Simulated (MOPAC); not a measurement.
**Run report: SnPN2H7 (charge +1), geometry relaxation (part 2 of 4)**

SnPN2H7, charge +1, multiplicity 2; PM6, unrestricted (MOPAC 23.2.5). The geometry was optimised with PM6.

Geometry of the input (Å):
```
N  -1.2110  1.1813  0.7655
P  -0.8012  -0.5404  0.4153
N  0.5864  -0.9585  1.4900
Sn 0.3041  -0.3619  -1.8006
H  -0.4285  1.8077  0.9518
H  -1.8855  1.2954  1.5254
H  0.3026  -1.3075  2.4081
H  1.2833  -0.2295  1.6396
H  -0.8934  0.1576  -2.8933
H  0.8727  -1.9210  -2.1800
H  1.5826  0.7584  -1.7021
```

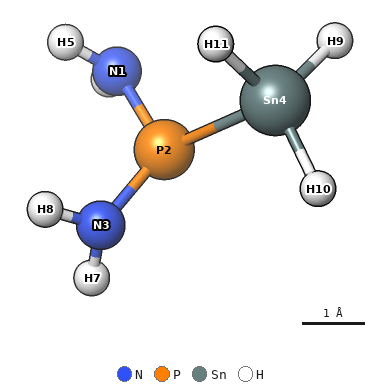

Fig. 1: The geometry at step 14 of the log (ball-and-stick view, seen at a tilt; atoms are numbered from 1 in the order of the input).

Trajectory as extended XYZ, continued
```
11
Properties=species:S:1:pos:R:3:forces:R:3 step=1 energy=8.27540
N    -1.2248    1.1375    0.7670    0.0834   1.0604   0.6980
P    -0.7781   -0.4963    0.4596    1.2460  -0.1652  -1.4906
N     0.5539   -0.9682    1.4806    0.1916   0.2374   0.7460
Sn    0.3091   -0.3669   -1.8276   -0.0534  -0.2252  -0.3391
H    -0.4260    1.8094    0.9607   -0.4140  -0.2205  -0.1369
H    -1.8938    1.3021    1.5279   -0.4746   0.2471   0.0211
H     0.3032   -1.3172    2.4211    0.1815  -0.3399   0.0496
H     1.2829   -0.2227    1.6473   -0.2128  -0.3636  -0.0306
H    -0.8953    0.1589   -2.8851   -0.3853   0.1015  -0.0370
H     0.8723   -1.9226   -2.1687   -0.0013  -0.3298   0.1429
H     1.5817    0.7625   -1.6769   -0.1611  -0.0021   0.3765
11
Properties=species:S:1:pos:R:3:forces:R:3 step=2 energy=8.16935
N    -1.2408    1.1304    0.8331    1.0332   0.5536  -0.7696
P    -0.7369   -0.4701    0.4079    0.9006  -0.1928   0.5791
N     0.5331   -0.9606    1.5399    0.1397   0.6134  -1.1138
Sn    0.3042   -0.3786   -1.8554    0.7344   0.2920  -0.1619
H    -0.4338    1.8031    0.9594   -0.5366  -0.0278   0.0617
H    -1.9107    1.3138    1.5355   -0.8822   0.0664   0.7519
H     0.3082   -1.3355    2.4411   -0.2739  -0.3096   0.5568
H     1.2786   -0.2260    1.6533   -0.1929  -0.4369   0.2317
H    -0.9054    0.1608   -2.8767   -0.5842   0.1914  -0.3069
H     0.8726   -1.9345   -2.1430    0.0641  -0.4806   0.0292
H     1.5762    0.7684   -1.6234   -0.4023  -0.2691   0.1419
11
Properties=species:S:1:pos:R:3:forces:R:3 step=3 energy=8.10611
N    -1.2383    1.1449    0.8265   -0.0202  -0.1824  -0.2102
P    -0.7161   -0.4795    0.4042   -0.1022   0.7559   0.4993
N     0.5240   -0.9474    1.5186    0.3231  -0.4468   0.8504
Sn    0.3023   -0.3785   -1.8536    0.5512   0.0402  -0.6860
H    -0.4482    1.7971    0.9625   -0.1464   0.3080   0.1507
H    -1.9327    1.3179    1.5710    0.0061  -0.2153  -0.1319
H     0.3046   -1.3525    2.4710   -0.0927   0.1361  -0.7246
H     1.2715   -0.2423    1.6671    0.0902  -0.1104   0.1304
H    -0.9192    0.1666   -2.8884   -0.2553   0.0517  -0.0434
H     0.8732   -1.9520   -2.1338   -0.0438  -0.1412   0.0583
H     1.5668    0.7633   -1.5976   -0.3101  -0.1959   0.1070
11
Properties=species:S:1:pos:R:3:forces:R:3 step=4 energy=8.06848
N    -1.2381    1.1459    0.8147   -0.4263   0.0760   0.3191
P    -0.7156   -0.4752    0.4258    0.2445   0.3889  -0.2999
N     0.5271   -0.9541    1.5449    0.2039  -0.0425  -0.2999
Sn    0.3049   -0.3761   -1.8707    0.1853  -0.2540  -0.1233
H    -0.4574    1.8018    0.9705   -0.0711   0.3522   0.1260
H    -1.9416    1.3112    1.5795    0.2593  -0.2173  -0.4567
H     0.3007   -1.3550    2.4497   -0.1959  -0.2591   0.2787
H     1.2695   -0.2523    1.6774    0.2704  -0.0164   0.2679
H    -0.9287    0.1697   -2.8954   -0.1957   0.0264   0.0114
H     0.8728   -1.9616   -2.1305   -0.1010   0.0134   0.0695
H     1.5578    0.7561   -1.5882   -0.1734  -0.0675   0.1071
11
Properties=species:S:1:pos:R:3:forces:R:3 step=6 energy=7.98647
N    -1.2584    1.1452    0.8353    0.4657   0.8520   0.0317
P    -0.6771   -0.4258    0.4041    0.5551  -0.3956   0.5609
N     0.5363   -0.9677    1.5626    0.1507   0.2710  -0.3295
Sn    0.3024   -0.3892   -1.8978    0.0460  -0.1002  -0.0768
H    -0.4922    1.8486    1.0339   -0.4993  -0.1249  -0.0496
H    -1.9697    1.2775    1.5634   -0.2012  -0.1941   0.0185
H     0.2826   -1.3951    2.4621   -0.3411  -0.1237  -0.1488
H     1.2805   -0.2720    1.7801   -0.0759  -0.1523  -0.0041
H    -0.9641    0.1753   -2.8881    0.0221  -0.0656   0.0811
H     0.8663   -1.9844   -2.0940   -0.0962   0.0235  -0.0132
H     1.5248    0.7412   -1.5217   -0.0259   0.0099  -0.0703
11
Properties=species:S:1:pos:R:3:forces:R:3 step=7 energy=7.94634
N    -1.2697    1.1796    0.8346    0.4240  -0.2906  -0.1206
P    -0.6373   -0.4141    0.4100   -0.1458   0.5769   0.2056
N     0.5385   -0.9719    1.5625    0.6753   0.2488   0.3533
Sn    0.2999   -0.3973   -1.9200    0.0927  -0.0495   0.3874
H    -0.5373    1.8780    1.0822   -0.2481   0.0151   0.0093
H    -2.0052    1.2415    1.5547   -0.0604  -0.0908  -0.0686
H     0.2575   -1.4361    2.4393   -0.3279  -0.1968  -0.1752
H     1.2852   -0.2937    1.8658   -0.2932  -0.2000  -0.2608
H    -0.9900    0.1754   -2.8646   -0.0235  -0.0430  -0.0277
H     0.8599   -1.9988   -2.0646   -0.0884   0.0370  -0.0893
H     1.4982    0.7342   -1.4671   -0.0047  -0.0071  -0.2134
11
Properties=species:S:1:pos:R:3:forces:R:3 step=8 energy=7.91176
N    -1.2656    1.1808    0.8215    0.0674  -0.0451   0.1916
P    -0.6320   -0.3991    0.4131    0.1317   0.1493   0.0663
N     0.5518   -0.9720    1.5590    0.0379  -0.1244   0.2368
Sn    0.2988   -0.3995   -1.9138   -0.1676  -0.1111   0.1362
H    -0.5598    1.8886    1.1017   -0.1104   0.0633  -0.0133
H    -2.0180    1.2199    1.5346   -0.0539  -0.0017  -0.1500
H     0.2386   -1.4631    2.4183   -0.1310  -0.0885  -0.2524
H     1.2810   -0.3128    1.8716    0.0534   0.1033  -0.0400
H    -0.9993    0.1748   -2.8598    0.0965  -0.0946   0.0575
H     0.8547   -2.0004   -2.0702   -0.0782   0.0228  -0.0729
H     1.4885    0.7307   -1.4726    0.1541   0.1268  -0.1598
11
Properties=species:S:1:pos:R:3:forces:R:3 step=9 energy=7.88772
N    -1.2643    1.1839    0.8168   -0.0417   0.1050   0.2267
P    -0.6163   -0.3798    0.4130    0.1517  -0.1164   0.0447
N     0.5589   -0.9772    1.5543   -0.0027  -0.0199   0.0786
Sn    0.2965   -0.4040   -1.9062   -0.2031  -0.0891  -0.1485
H    -0.5882    1.9070    1.1213   -0.0293   0.0688  -0.0099
H    -2.0379    1.1981    1.5034   -0.1525   0.0836  -0.0695
H     0.2158   -1.4961    2.3780   -0.0229  -0.1385  -0.0356
H     1.2815   -0.3218    1.8931    0.0089   0.0452   0.0258
H    -1.0078    0.1687   -2.8485    0.1242  -0.1088   0.0765
H     0.8483   -2.0034   -2.0803   -0.0612   0.0032  -0.0464
H     1.4811    0.7354   -1.4895    0.2287   0.1669  -0.1425
11
Properties=species:S:1:pos:R:3:forces:R:3 step=10 energy=7.86510
N    -1.2653    1.1916    0.8214   -0.1084   0.0865   0.1672
P    -0.5941   -0.3587    0.4162    0.1789  -0.1546   0.0309
N     0.5644   -0.9801    1.5618   -0.2172  -0.1292  -0.0229
Sn    0.2950   -0.4106   -1.9098    0.0092   0.0307  -0.0112
H    -0.6250    1.9341    1.1492    0.0187   0.0106   0.0118
H    -2.0712    1.1783    1.4694   -0.1452   0.1350  -0.0366
H     0.1858   -1.5486    2.3433    0.1802   0.0040  -0.0434
H     1.2787   -0.3367    1.9296   -0.0031   0.0330   0.1563
H    -1.0159    0.1574   -2.8276   -0.0388  -0.0469  -0.0490
H     0.8395   -2.0092   -2.0928   -0.0367  -0.0301  -0.0263
H     1.4773    0.7487   -1.5183    0.1623   0.0610  -0.1767
11
Properties=species:S:1:pos:R:3:forces:R:3 step=11 energy=7.84325
N    -1.2682    1.1981    0.8321   -0.0658   0.0374   0.0346
P    -0.5677   -0.3378    0.4203    0.0089   0.0086   0.0293
N     0.5645   -0.9853    1.5680   -0.0378  -0.0259   0.0195
Sn    0.2941   -0.4166   -1.9099    0.0560   0.1294  -0.1284
H    -0.6622    1.9612    1.1761    0.0256  -0.0795   0.0318
H    -2.1105    1.1684    1.4300   -0.1020   0.1205  -0.0097
H     0.1609   -1.6010    2.2991    0.2773   0.0172   0.0632
H     1.2734   -0.3504    1.9826   -0.2085  -0.1286   0.1170
H    -1.0260    0.1424   -2.8214   -0.0517  -0.0578  -0.0266
H     0.8294   -2.0171   -2.1126   -0.0298  -0.0066   0.0240
H     1.4786    0.7652   -1.5855    0.1278  -0.0146  -0.1547
11
Properties=species:S:1:pos:R:3:forces:R:3 step=12 energy=7.82352
N    -1.2714    1.2013    0.8461   -0.0680  -0.0105  -0.0914
P    -0.5469   -0.3207    0.4276   -0.0142   0.0556  -0.0247
N     0.5620   -0.9904    1.5832   -0.0008   0.0057  -0.0404
Sn    0.2945   -0.4197   -1.9157    0.1763   0.2052  -0.0012
H    -0.6915    1.9760    1.1990    0.0682  -0.0686   0.0788
H    -2.1471    1.1710    1.3947   -0.0255   0.0595  -0.0117
H     0.1486   -1.6453    2.2735    0.2850   0.0355   0.0892
H     1.2604   -0.3689    2.0372   -0.2736  -0.1448   0.0922
H    -1.0328    0.1232   -2.8180   -0.1574  -0.0316  -0.0556
H     0.8201   -2.0233   -2.1287   -0.0281   0.0176   0.0701
H     1.4874    0.7812   -1.6755    0.0382  -0.1237  -0.1052
11
Properties=species:S:1:pos:R:3:forces:R:3 step=13 energy=7.80611
N    -1.2760    1.2031    0.8538    0.0564   0.0410  -0.1188
P    -0.5308   -0.3101    0.4333   -0.0715   0.1289  -0.0208
N     0.5590   -0.9962    1.5965    0.0905   0.0603  -0.0447
Sn    0.2950   -0.4190   -1.9208    0.1464   0.1918   0.0184
H    -0.7083    1.9818    1.2260    0.0297  -0.1500   0.0537
H    -2.1740    1.1798    1.3661    0.0309  -0.0319  -0.0296
H     0.1511   -1.6738    2.2633    0.1704  -0.0266   0.0755
H     1.2428   -0.3883    2.0891   -0.2783  -0.0796   0.0113
H    -1.0420    0.1049   -2.8221   -0.1609  -0.0399  -0.0127
H     0.8119   -2.0274   -2.1301   -0.0312   0.0416   0.0964
H     1.4972    0.7861   -1.7645    0.0177  -0.1357  -0.0288
11
Properties=species:S:1:pos:R:3:forces:R:3 step=14 energy=7.79319
N    -1.2775    1.2051    0.8535    0.0635   0.0035  -0.1156
P    -0.5239   -0.3054    0.4371   -0.0340   0.0706  -0.0336
N     0.5584   -1.0015    1.6043    0.0905   0.0809  -0.0445
Sn    0.2952   -0.4154   -1.9242    0.0572   0.1160   0.0454
H    -0.7141    1.9718    1.2478    0.0595  -0.0621   0.0829
H    -2.1875    1.1860    1.3458    0.0486  -0.0761  -0.0467
H     0.1623   -1.6891    2.2657    0.0401  -0.0773  -0.0017
H     1.2242   -0.4013    2.1230   -0.1985   0.0355  -0.0266
H    -1.0516    0.0891   -2.8243   -0.1481  -0.0426   0.0175
H     0.8062   -2.0275   -2.1151   -0.0264   0.0262   0.0904
H     1.5062    0.7814   -1.8273    0.0476  -0.0746   0.0323
11
Properties=species:S:1:pos:R:3:forces:R:3 step=16 energy=7.76816
N    -1.2734    1.2178    0.8298    0.2096   0.1101   0.2122
P    -0.5047   -0.2949    0.4425   -0.0968  -0.0372  -0.1024
N     0.5659   -1.0121    1.6071   -0.0007  -0.0230   0.0934
Sn    0.2916   -0.4038   -1.9226   -0.0295  -0.0626  -0.1043
H    -0.7279    1.9337    1.3472   -0.0566  -0.1170  -0.0082
H    -2.2168    1.1821    1.2625    0.0492  -0.0390  -0.1208
H     0.1914   -1.7447    2.2382   -0.0902  -0.1124  -0.2308
H     1.1603   -0.4235    2.1990    0.0501   0.3194   0.0333
H    -1.0922    0.0385   -2.8080   -0.0509  -0.0351   0.0794
H     0.7874   -2.0265   -2.0339   -0.0089  -0.0163   0.0251
H     1.5337    0.7591   -1.9598    0.0247   0.0132   0.1232
11
Properties=species:S:1:pos:R:3:forces:R:3 step=17 energy=7.75108
N    -1.2662    1.2271    0.8270    0.0256   0.0182   0.2917
P    -0.4934   -0.2827    0.4417   -0.0190  -0.1614  -0.0161
N     0.5721   -1.0142    1.6063    0.0088   0.0698   0.2820
Sn    0.2900   -0.4017   -1.9240   -0.0466  -0.1091  -0.1421
H    -0.7475    1.9131    1.4027   -0.0496  -0.0443   0.0377
H    -2.2382    1.1701    1.2095    0.1963   0.0539  -0.1747
H     0.1956   -1.7882    2.1991    0.0132   0.0564  -0.3490
H     1.1286   -0.4237    2.2490   -0.1284   0.1482  -0.1195
H    -1.1184    0.0111   -2.7883    0.0076  -0.0256   0.0783
H     0.7766   -2.0295   -1.9887    0.0036  -0.0252  -0.0175
H     1.5428    0.7486   -2.0040   -0.0115   0.0190   0.1293
11
Properties=species:S:1:pos:R:3:forces:R:3 step=18 energy=7.72019
N    -1.2445    1.2393    0.8311   -0.1126  -0.0653   0.3936
P    -0.4856   -0.2743    0.4335   -0.0201  -0.1345   0.1150
N     0.5810   -0.9990    1.5996   -0.1331  -0.0732   0.3682
Sn    0.2881   -0.3988   -1.9278   -0.1760  -0.3959  -0.1537
H    -0.7695    1.8632    1.5110   -0.1475  -0.0801  -0.0158
H    -2.2564    1.1572    1.1138    0.3389   0.2467  -0.1736
H     0.2096   -1.8504    2.1089    0.2962   0.3926  -0.3628
H     1.0663   -0.4014    2.2992   -0.2329  -0.0772  -0.1275
H    -1.1650   -0.0335   -2.7434    0.1258   0.0038   0.0220
H     0.7609   -2.0350   -1.8951    0.0043   0.0237  -0.1319
H     1.5577    0.7205   -2.0194    0.0570   0.1593   0.0665
11
Properties=species:S:1:pos:R:3:forces:R:3 step=19 energy=7.69845
N    -1.2289    1.2327    0.8498   -0.2345  -0.2546  -0.1371
P    -0.5063   -0.2850    0.4244    0.0405  -0.1747   0.0945
N     0.5789   -0.9794    1.5891   -0.0923   0.0305   0.0653
Sn    0.2896   -0.4018   -1.9278   -0.1086  -0.2482  -0.1072
H    -0.7574    1.8350    1.5147    0.1559   0.2857   0.4115
H    -2.2344    1.1707    1.1066   -0.0224   0.2812  -0.0818
H     0.2227   -1.8318    2.0775    0.3051   0.1198  -0.0672
H     1.0560   -0.3642    2.2711   -0.1781  -0.0931   0.0363
H    -1.1644   -0.0344   -2.7319    0.0789   0.0302  -0.0699
H     0.7646   -2.0302   -1.8837    0.0399  -0.1158  -0.1581
H     1.5638    0.7188   -1.9595    0.0156   0.1390   0.0135
11
Properties=species:S:1:pos:R:3:forces:R:3 step=20 energy=7.66751
N    -1.2074    1.2324    0.8696   -0.0834   0.1615   0.3086
P    -0.5098   -0.2869    0.4219   -0.1048   0.0573  -0.0375
N     0.5776   -0.9551    1.5883    0.0295   0.0350   0.1121
Sn    0.2898   -0.4035   -1.9324    0.1798   0.0868  -0.0657
H    -0.7662    1.7885    1.6339   -0.2530  -0.1982  -0.1289
H    -2.2445    1.2034    1.0109    0.2222   0.3419  -0.0763
H     0.2569   -1.8629    1.9919    0.4325   0.1152   0.1285
H     0.9901   -0.3364    2.3153   -0.2261  -0.2924  -0.0057
H    -1.1910   -0.0765   -2.7095    0.1443   0.0586  -0.0934
H     0.7535   -2.0314   -1.8466    0.0773  -0.1754  -0.1874
H     1.5949    0.7194   -2.0074   -0.4182  -0.1903   0.0457
11
Properties=species:S:1:pos:R:3:forces:R:3 step=21 energy=7.63193
N    -1.2050    1.2254    0.8893    0.2792   0.2295   0.2687
P    -0.5201   -0.2963    0.4206   -0.1988   0.1894  -0.0832
N     0.5713   -0.9390    1.5969    0.1190   0.0943  -0.1312
Sn    0.2920   -0.4061   -1.9431    0.1084  -0.0803   0.1693
H    -0.7562    1.7723    1.6612   -0.2741  -0.2844  -0.2104
H    -2.2328    1.2446    1.0071   -0.0011   0.2180  -0.0902
H     0.2860   -1.8421    2.0002    0.2904  -0.2065   0.1953
H     0.9772   -0.3248    2.3172   -0.1373  -0.0715   0.1162
H    -1.1861   -0.0752   -2.7259    0.1671   0.0619  -0.0729
H     0.7592   -2.0422   -1.8719    0.0224   0.0057  -0.1727
H     1.5936    0.7180   -1.9811   -0.3751  -0.1560   0.0111
11
Properties=species:S:1:pos:R:3:forces:R:3 step=22 energy=7.59345
N    -1.1742    1.2102    0.9656   -0.6646   0.2292  -0.2668
P    -0.5454   -0.3057    0.4135   -0.1758   0.4551   0.0978
N     0.5595   -0.8797    1.6118    0.2515  -0.4951   0.0165
Sn    0.2984   -0.4143   -1.9664   -0.0903  -0.2163   0.4835
H    -0.7608    1.6730    1.8025   -0.3911  -0.2456  -0.2000
H    -2.2332    1.3736    0.8902    1.1376  -0.0115   0.0742
H     0.3916   -1.8582    1.9388    0.3326   0.2506   0.0134
H     0.8743   -0.2809    2.3954   -0.2628  -0.1171  -0.1198
H    -1.1989   -0.1204   -2.7493    0.3540   0.0885   0.0152
H     0.7593   -2.0655   -1.9160   -0.0304   0.2581  -0.1141
H     1.6093    0.7056   -2.0035   -0.4607  -0.1959   0.0001
11
Properties=species:S:1:pos:R:3:forces:R:3 step=23 energy=7.53578
N    -1.1813    1.2061    0.9550    0.1003   0.1583  -0.1993
P    -0.5711   -0.3174    0.4144   -0.0476   0.0701   0.0857
N     0.5668   -0.8819    1.5962    0.3281   0.1734   0.0778
Sn    0.2987   -0.4178   -1.9528   -0.1835  -0.1348   0.3098
H    -0.7404    1.6683    1.7600   -0.1417  -0.0190   0.1350
H    -2.1947    1.4097    0.9300    0.1628  -0.0260  -0.1742
H     0.4203   -1.8159    1.9858    0.0890  -0.3506  -0.0553
H     0.8928   -0.2690    2.3684   -0.2478   0.0111  -0.2232
H    -1.1608   -0.0934   -2.7793    0.2039   0.0990   0.0162
H     0.7734   -2.0548   -2.0011   -0.0020   0.0739   0.0050
H     1.5892    0.7080   -1.9614   -0.2614  -0.0554   0.0224
11
Properties=species:S:1:pos:R:3:forces:R:3 step=24 energy=7.50013
N    -1.1605    1.2075    0.9544    0.6200   0.1854   0.4456
P    -0.6089   -0.3391    0.4077    0.0947   0.0977   0.2284
N     0.5803   -0.8550    1.5732    0.1424   0.2058   0.0645
Sn    0.2979   -0.4182   -1.9413   -0.3646  -0.3483   0.2196
H    -0.7277    1.5889    1.8469   -0.6198  -0.1842  -0.5899
H    -2.1474    1.4756    0.8619    0.0485   0.0755  -0.0840
H     0.4980   -1.8103    1.9426    0.1303  -0.1544  -0.0582
H     0.8351   -0.2152    2.3558   -0.1761  -0.2163  -0.2081
H    -1.1536   -0.1039   -2.7784    0.1578   0.1495  -0.0413
H     0.7797   -2.0489   -2.0208    0.0068   0.0069   0.0251
H     1.5856    0.6868   -1.9042   -0.0398   0.1825  -0.0018
11
Properties=species:S:1:pos:R:3:forces:R:3 step=26 energy=7.43709
N    -1.1487    1.2104    0.9475    0.0173   0.1363  -0.1156
P    -0.6195   -0.3413    0.4171   -0.0600  -0.1441  -0.0330
N     0.6025   -0.8482    1.5436    0.0473  -0.1184   0.2245
Sn    0.2909   -0.4283   -1.9142   -0.1825  -0.1565  -0.1717
H    -0.7753    1.5802    1.8295   -0.1874   0.1256   0.1431
H    -2.1203    1.5224    0.7945    0.1341   0.0138  -0.1424
H     0.5384   -1.8309    1.8862    0.2159   0.2154  -0.0685
H     0.8099   -0.2093    2.3354    0.0103  -0.2958   0.0164
H    -1.1173   -0.0721   -2.8035    0.0762   0.1259  -0.0006
H     0.7906   -2.0460   -2.1035   -0.0063   0.0340   0.1416
H     1.5524    0.7136   -1.8450   -0.0650   0.0638   0.0061
11
Properties=species:S:1:pos:R:3:forces:R:3 step=27 energy=7.40120
N    -1.1380    1.2234    0.9329   -0.1354   0.1555   0.0185
P    -0.6214   -0.3417    0.4258    0.0209  -0.1945  -0.0291
N     0.6270   -0.8538    1.5303   -0.0996   0.4389   0.5545
Sn    0.2829   -0.4342   -1.9055   -0.1688   0.0428  -0.1947
H    -0.8315    1.5718    1.8566   -0.2242   0.0523  -0.0525
H    -2.1017    1.5513    0.7119    0.3516  -0.0348  -0.0481
H     0.5836   -1.8412    1.8418    0.1997   0.0623  -0.0210
H     0.7788   -0.2279    2.3703    0.0236  -0.5765  -0.3638
H    -1.1030   -0.0465   -2.8162    0.0583   0.0804   0.0234
H     0.7955   -2.0411   -2.1136    0.0112  -0.0444   0.1378
H     1.5219    0.7309   -1.7968   -0.0373   0.0179  -0.0250
11
Properties=species:S:1:pos:R:3:forces:R:3 step=28 energy=7.37136
N    -1.1331    1.2515    0.8856    0.3368  -0.1000   0.5581
P    -0.5977   -0.3396    0.4432   -0.1539  -0.0422   0.0126
N     0.6597   -0.8746    1.5326   -0.3609   0.2487   0.2339
Sn    0.2662   -0.4394   -1.8978   -0.0563   0.3997  -0.1312
H    -0.9342    1.6089    1.8496   -0.0711  -0.1825  -0.3740
H    -2.0819    1.5349    0.6264   -0.1237   0.1217  -0.2435
H     0.6096   -1.8732    1.8086    0.2108   0.0083  -0.0751
H     0.7781   -0.3088    2.3931    0.1486  -0.1564   0.0246
H    -1.0821    0.0195   -2.8295   -0.0008  -0.0321   0.0413
H     0.8014   -2.0322   -2.0894    0.0461  -0.1941   0.0557
H     1.4625    0.7650   -1.7159    0.0244  -0.0710  -0.1023
```

Time and hardware: the MOPAC run behind this (11 atoms in its input) took 0.48 s of wall time on one thread of Intel Xeon Platinum 8488C (Sapphire Rapids). Launch command: `mopac mol.mop`. The host was shared with other jobs, which can slow a run.
